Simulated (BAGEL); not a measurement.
# One shape, several levels: C3H3BF+ (SMILES Bc1c[c+]1F)

We compute a comparison of 6 runs (HF/STO-3G, HF/3-21G, HF/6-31G*, B3LYP/6-31G*, PBE0/6-31G*, RI-MP2/6-31G*) of C3H3BF+. 

The results are computed with BAGEL 1.2.2.

4 further runs of the same task are left out: 4 that didn't finish.

### 1 The system as given

The species is C3H3BF+ (8 atoms), meant as a singlet with charge +1. SMILES: `Bc1c[c+]1F`. The B1–H7 distance was set to 1.749 Å, away from the relaxed value. At this shape a bond of the SMILES string is far longer than usual.

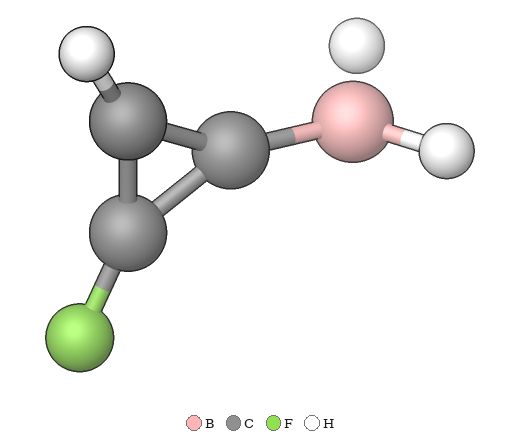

The structure, seen from a chosen angle (boron pink, carbon grey, fluorine green, hydrogen white).

### 2 A single-point energy at HF/STO-3G (density fitting with qzvpp-jkfit) (run 1)

The input, hf.json:

```json
{ "bagel" : [

{
  "title" : "molecule",
  "basis" : "sto-3g",
  "df_basis" : "qzvpp-jkfit",
  "angstrom" : "true",
  "geometry" : [
    { "atom" : "B", "xyz" : [    0.487976,    1.161508,    0.465848 ] },
    { "atom" : "C", "xyz" : [    0.472516,   -0.276222,    0.106368 ] },
    { "atom" : "C", "xyz" : [    0.298176,   -1.653092,    0.400188 ] },
    { "atom" : "C", "xyz" : [    0.639336,   -1.303022,   -0.854152 ] },
    { "atom" : "F", "xyz" : [    0.920966,   -1.577762,   -2.053032 ] },
    { "atom" : "H", "xyz" : [    1.473036,    1.658148,    0.843088 ] },
    { "atom" : "H", "xyz" : [   -0.963150,    2.124930,    0.309800 ] },
    { "atom" : "H", "xyz" : [    0.057226,   -2.382572,    1.146008 ] }
  ]
},
{
  "title" : "hf",
  "charge" : 1
},
{
  "title" : "print",
  "file" : "orbitals.molden",
  "orbitals" : "true"
}

]}
```

Run with:

```sh
$ BAGEL_NUM_THREADS=1 BAGEL hf.json > hf.out
```

Standard output:

```text
* using 1 threads per process

  ===============================================================
  ===============================================================

  *** Geometry ***

  { "atom" : "B", "xyz" : [      0.922141,      2.194932,      0.880325 ] },
  { "atom" : "C", "xyz" : [      0.892926,     -0.521984,      0.201006 ] },
  { "atom" : "C", "xyz" : [      0.563471,     -3.123891,      0.756246 ] },
  { "atom" : "C", "xyz" : [      1.208170,     -2.462355,     -1.614113 ] },
  { "atom" : "F", "xyz" : [      1.740374,     -2.981538,     -3.879668 ] },
  { "atom" : "H", "xyz" : [      2.783635,      3.133446,      1.593205 ] },
  { "atom" : "H", "xyz" : [     -1.820090,      4.015536,      0.585437 ] },
  { "atom" : "H", "xyz" : [      0.108141,     -4.502409,      2.165641 ] },

  Number of auxiliary basis functions:      431

  Since a DF basis is specified, we compute 2- and 3-index integrals:
    o Being stored without compression. Storage requirement is 0.003 GB

  Number of basis functions:       28
  Number of electrons      :       35

    * METHOD: MOLECULE                             0.17

  *** RHF ***

  === Nuclear Repulsion ===
   134.4865750909

      * DIIS with orbital gradients will be used.

  === RHF iteration (sto-3g) ===
      0       -235.77168341          0.02327158           0.02
      1       -235.91429463          0.00718721           0.02
      2       -235.92671036          0.00191485           0.03
      3       -235.92798858          0.00045749           0.02
      4       -235.92806824          0.00018308           0.02
      5       -235.92808120          0.00006785           0.02
      6       -235.92808351          0.00001362           0.02
      7       -235.92808361          0.00000487           0.03
      8       -235.92808362          0.00000157           0.01
      9       -235.92808362          0.00000041           0.02
     10       -235.92808362          0.00000017           0.02
     11       -235.92808362          0.00000006           0.02
     12       -235.92808362          0.00000002           0.02
     13       -235.92808362          0.00000001           0.01
    * SCF iteration converged.

    * Permanent dipole moment:
           (    0.333990,    -0.067248,    -0.894059) a.u.

    * METHOD: HF                                   0.41

    * METHOD: PRINT                                0.00

  ===============================================================
```

It took 1.1 s on 1 thread of Intel Xeon Platinum 8488C (Sapphire Rapids), shared host; peak memory 0.078 GiB.

### 3 A single-point energy at HF/3-21G (density fitting with qzvpp-jkfit) (run 2)

The input, calc.json:

```json
{ "bagel" : [

{
  "title" : "molecule",
  "basis" : "3-21g",
  "df_basis" : "qzvpp-jkfit",
  "angstrom" : "true",
  "geometry" : [
    { "atom" : "B", "xyz" : [       0.487976,       1.161508,       0.465848 ] },
    { "atom" : "C", "xyz" : [       0.472516,      -0.276222,       0.106368 ] },
    { "atom" : "C", "xyz" : [       0.298176,      -1.653092,       0.400188 ] },
    { "atom" : "C", "xyz" : [       0.639336,      -1.303022,      -0.854152 ] },
    { "atom" : "F", "xyz" : [       0.920966,      -1.577762,      -2.053032 ] },
    { "atom" : "H", "xyz" : [       1.473036,       1.658148,       0.843088 ] },
    { "atom" : "H", "xyz" : [      -0.963150,       2.124930,       0.309800 ] },
    { "atom" : "H", "xyz" : [       0.057226,      -2.382572,       1.146008 ] }
  ]
},

{ "title" : "hf", "charge" : 1 },

{ "title" : "print", "file" : "orbitals.molden", "orbitals" : "true" }

]}
```

Run with:

```sh
$ BAGEL_NUM_THREADS=1 BAGEL calc.json > calc.out
```

Standard output:

```text
* using 1 threads per process

  ===============================================================
  ===============================================================

  *** Geometry ***

  { "atom" : "B", "xyz" : [      0.922141,      2.194932,      0.880325 ] },
  { "atom" : "C", "xyz" : [      0.892926,     -0.521984,      0.201006 ] },
  { "atom" : "C", "xyz" : [      0.563471,     -3.123891,      0.756246 ] },
  { "atom" : "C", "xyz" : [      1.208170,     -2.462355,     -1.614113 ] },
  { "atom" : "F", "xyz" : [      1.740374,     -2.981538,     -3.879668 ] },
  { "atom" : "H", "xyz" : [      2.783635,      3.133446,      1.593205 ] },
  { "atom" : "H", "xyz" : [     -1.820090,      4.015536,      0.585437 ] },
  { "atom" : "H", "xyz" : [      0.108141,     -4.502409,      2.165641 ] },

  Number of auxiliary basis functions:      431

  Since a DF basis is specified, we compute 2- and 3-index integrals:
    o Being stored without compression. Storage requirement is 0.009 GB

  Number of basis functions:       51
  Number of electrons      :       35

    * METHOD: MOLECULE                             0.19

  *** RHF ***

  === Nuclear Repulsion ===
   134.4865750909

      * DIIS with orbital gradients will be used.

  === RHF iteration (3-21g) ===
      0       -237.55498700          0.02143685           0.04
      1       -237.65409101          0.01113556           0.04
      2       -237.67540489          0.00269714           0.05
      3       -237.67746257          0.00046558           0.04
      4       -237.67754737          0.00017822           0.05
      5       -237.67755835          0.00006112           0.04
      6       -237.67755999          0.00002458           0.03
      7       -237.67756028          0.00000608           0.05
      8       -237.67756030          0.00000290           0.04
      9       -237.67756030          0.00000117           0.05
     10       -237.67756030          0.00000037           0.04
     11       -237.67756030          0.00000017           0.06
     12       -237.67756030          0.00000006           0.03
     13       -237.67756030          0.00000002           0.03
     14       -237.67756030          0.00000001           0.03
    * SCF iteration converged.

    * Permanent dipole moment:
           (    0.271954,     0.025785,    -1.254703) a.u.

    * METHOD: HF                                   0.74

    * METHOD: PRINT                                0.00

  ===============================================================
```

Run time: 1.4 s. Hardware: 1 thread of Intel Xeon Platinum 8488C (Sapphire Rapids), shared host; peak memory 0.078 GiB.

### 4 The energy at HF/6-31G(d) (density fitting with qzvpp-jkfit, spherical functions) (run 3)

The input, input.json:

```json
{ "bagel" : [

{
  "title" : "molecule",
  "basis" : "6-31gs.json",
  "df_basis" : "qzvpp-jkfit",
  "angstrom" : "true",
  "geometry" : [
    { "atom" : "B", "xyz" : [    0.487976,    1.161508,    0.465848 ] },
    { "atom" : "C", "xyz" : [    0.472516,   -0.276222,    0.106368 ] },
    { "atom" : "C", "xyz" : [    0.298176,   -1.653092,    0.400188 ] },
    { "atom" : "C", "xyz" : [    0.639336,   -1.303022,   -0.854152 ] },
    { "atom" : "F", "xyz" : [    0.920966,   -1.577762,   -2.053032 ] },
    { "atom" : "H", "xyz" : [    1.473036,    1.658148,    0.843088 ] },
    { "atom" : "H", "xyz" : [   -0.963150,    2.124930,    0.309800 ] },
    { "atom" : "H", "xyz" : [    0.057226,   -2.382572,    1.146008 ] }
  ]
},
{ "title" : "hf", "charge" : 1 },
{ "title" : "print", "file" : "orbitals.molden", "orbitals" : "true" }

]}
```

The basis set 6-31G* is read from a file made from the Basis Set Exchange's data (not shown).

Run with:

```sh
$ BAGEL_NUM_THREADS=1 BAGEL input.json > input.out
```

Standard output:

```text
* using 1 threads per process

  ===============================================================
  ===============================================================

  *** Geometry ***

  { "atom" : "B", "xyz" : [      0.922141,      2.194932,      0.880325 ] },
  { "atom" : "C", "xyz" : [      0.892926,     -0.521984,      0.201006 ] },
  { "atom" : "C", "xyz" : [      0.563471,     -3.123891,      0.756246 ] },
  { "atom" : "C", "xyz" : [      1.208170,     -2.462355,     -1.614113 ] },
  { "atom" : "F", "xyz" : [      1.740374,     -2.981538,     -3.879668 ] },
  { "atom" : "H", "xyz" : [      2.783635,      3.133446,      1.593205 ] },
  { "atom" : "H", "xyz" : [     -1.820090,      4.015536,      0.585437 ] },
  { "atom" : "H", "xyz" : [      0.108141,     -4.502409,      2.165641 ] },

  Number of auxiliary basis functions:      431

  Since a DF basis is specified, we compute 2- and 3-index integrals:
    o Being stored without compression. Storage requirement is 0.020 GB

  Number of basis functions:       76
  Number of electrons      :       35

    * METHOD: MOLECULE                             0.26

  *** RHF ***

  === Nuclear Repulsion ===
   134.4865750909

      * DIIS with orbital gradients will be used.

  === RHF iteration (6-31gs.json) ===
      0       -238.88884237          0.01712531           0.12
      1       -238.99184578          0.00928113           0.11
      2       -239.02000341          0.00222781           0.09
      3       -239.02271258          0.00029571           0.06
      4       -239.02278247          0.00012861           0.05
      5       -239.02279160          0.00004089           0.05
      6       -239.02279305          0.00001243           0.05
      7       -239.02279319          0.00000375           0.07
      8       -239.02279320          0.00000130           0.06
      9       -239.02279321          0.00000052           0.06
     10       -239.02279321          0.00000022           0.06
     11       -239.02279321          0.00000009           0.04
     12       -239.02279321          0.00000004           0.06
     13       -239.02279321          0.00000001           0.05
     14       -239.02279321          0.00000001           0.06
    * SCF iteration converged.

    * Permanent dipole moment:
           (    0.213978,     0.079270,    -1.181484) a.u.

    * METHOD: HF                                   1.25

    * METHOD: PRINT                                0.01

  ===============================================================
```

It took 2 s on 1 thread of Intel Xeon Platinum 8488C (Sapphire Rapids), shared host; peak memory 0.094 GiB.

Runs 4 to 5 aren't shown in full; the table further down has their settings and results.

### 5 A single-point energy at RI-MP2/6-31G(d) (density fitting with qzvpp-jkfit, spherical functions) (run 6)

The input, input.json:

```json
{ "bagel": [

{
  "title": "molecule",
  "basis": "6-31gs.json",
  "df_basis": "qzvpp-jkfit",
  "angstrom": "true",
  "geometry": [
    { "atom": "B", "xyz": [    0.487976,    1.161508,    0.465848 ] },
    { "atom": "C", "xyz": [    0.472516,   -0.276222,    0.106368 ] },
    { "atom": "C", "xyz": [    0.298176,   -1.653092,    0.400188 ] },
    { "atom": "C", "xyz": [    0.639336,   -1.303022,   -0.854152 ] },
    { "atom": "F", "xyz": [    0.920966,   -1.577762,   -2.053032 ] },
    { "atom": "H", "xyz": [    1.473036,    1.658148,    0.843088 ] },
    { "atom": "H", "xyz": [   -0.963150,    2.124930,    0.309800 ] },
    { "atom": "H", "xyz": [    0.057226,   -2.382572,    1.146008 ] }
  ]
},
{ "title": "hf", "charge": 1 },
{ "title": "mp2", "charge": 1, "ncore": 5 }

]}
```

The basis set 6-31G* is read from a file made from the Basis Set Exchange's data (not shown).

Run with:

```sh
$ BAGEL_NUM_THREADS=1 BAGEL input.json > input.out
```

Standard output:

```text
* using 1 threads per process

  ===============================================================
  ===============================================================

  *** Geometry ***

  { "atom" : "B", "xyz" : [      0.922141,      2.194932,      0.880325 ] },
  { "atom" : "C", "xyz" : [      0.892926,     -0.521984,      0.201006 ] },
  { "atom" : "C", "xyz" : [      0.563471,     -3.123891,      0.756246 ] },
  { "atom" : "C", "xyz" : [      1.208170,     -2.462355,     -1.614113 ] },
  { "atom" : "F", "xyz" : [      1.740374,     -2.981538,     -3.879668 ] },
  { "atom" : "H", "xyz" : [      2.783635,      3.133446,      1.593205 ] },
  { "atom" : "H", "xyz" : [     -1.820090,      4.015536,      0.585437 ] },
  { "atom" : "H", "xyz" : [      0.108141,     -4.502409,      2.165641 ] },

  Number of auxiliary basis functions:      431

  Since a DF basis is specified, we compute 2- and 3-index integrals:
    o Being stored without compression. Storage requirement is 0.020 GB

  Number of basis functions:       76
  Number of electrons      :       35

    * METHOD: MOLECULE                             0.19

  *** RHF ***

  === Nuclear Repulsion ===
   134.4865750909

      * DIIS with orbital gradients will be used.

  === RHF iteration (6-31gs.json) ===
      0       -238.88884237          0.01712531           0.04
      1       -238.99184578          0.00928113           0.05
      2       -239.02000341          0.00222781           0.05
      3       -239.02271258          0.00029571           0.05
      4       -239.02278247          0.00012861           0.06
      5       -239.02279160          0.00004089           0.08
      6       -239.02279305          0.00001243           0.05
      7       -239.02279319          0.00000375           0.05
      8       -239.02279320          0.00000130           0.06
      9       -239.02279321          0.00000052           0.05
     10       -239.02279321          0.00000022           0.06
     11       -239.02279321          0.00000009           0.07
     12       -239.02279321          0.00000004           0.05
     13       -239.02279321          0.00000001           0.04
     14       -239.02279321          0.00000001           0.06
    * SCF iteration converged.

    * Permanent dipole moment:
           (    0.213978,     0.079270,    -1.181484) a.u.

    * METHOD: HF                                   0.94

  *** RHF ***

  === Nuclear Repulsion ===
   134.4865750909

      * DIIS with orbital gradients will be used.

  === RHF iteration (6-31gs.json) ===
      0       -239.02279321          0.00000000           0.06
    * SCF iteration converged.

    * Permanent dipole moment:
           (    0.213978,     0.079270,    -1.181484) a.u.

  === DF-MP2 calculation ===

    * freezing 5 orbitals
    * 3-index integral transformation done
    * assembly done

      MP2 correlation energy:   -0.5871070832      0.06

      MP2 total energy:       -239.6099002887

    * METHOD: MP2                                  0.19

  ===============================================================
```

Run time: 1.9 s. Hardware: 1 thread of Intel Xeon Platinum 8488C (Sapphire Rapids), shared host; peak memory 0.091 GiB.

### 6 The series

```tsv
run	level	frozen core orbitals	energy (Eh)	HOMO energy (eV)	LUMO energy (eV)	HOMO–LUMO gap (eV)	wall time
1	HF/STO-3G (density fitting with qzvpp-jkfit)	–	-235.928084	-15.19	-1.62	13.57	1.1 s
2	HF/3-21G (density fitting with qzvpp-jkfit)	–	-237.677560	-16.59	-4.21	12.38	1.4 s
3	HF/6-31G* (density fitting with qzvpp-jkfit, spherical functions)	–	-239.022793	-16.50	-3.86	12.64	2 s
4	B3LYP/6-31G* (density fitting with qzvpp-jkfit, spherical functions)	–	-240.338092	-13.75	-8.09	5.66	10 s
5	PBE0/6-31G* (density fitting with qzvpp-jkfit, spherical functions)	–	-240.063304	-13.97	-7.91	6.06	9 s
6	RI-MP2/6-31G* (density fitting with qzvpp-jkfit, spherical functions)	5	-239.609900	–	–	–	1.9 s
```

### 7 What came out

| quantity | value |
| --- | --- |
| run 6: total energy | -239.60990 Eh |
| run 6: correlation energy (5 core orbitals frozen) | -587.1 mEh |

**Reading.** Over runs 1, 2, 3, 4, 5 the HOMO–LUMO gap runs from 5.66 eV (B3LYP/6-31G*) to 13.57 eV (HF/STO-3G). The two ends differ in method and basis. Totals of different functionals can't be ranked against each other. In run 1 the basis is minimal, so the values are rough. All runs together took 26 s, the longest 10 s.
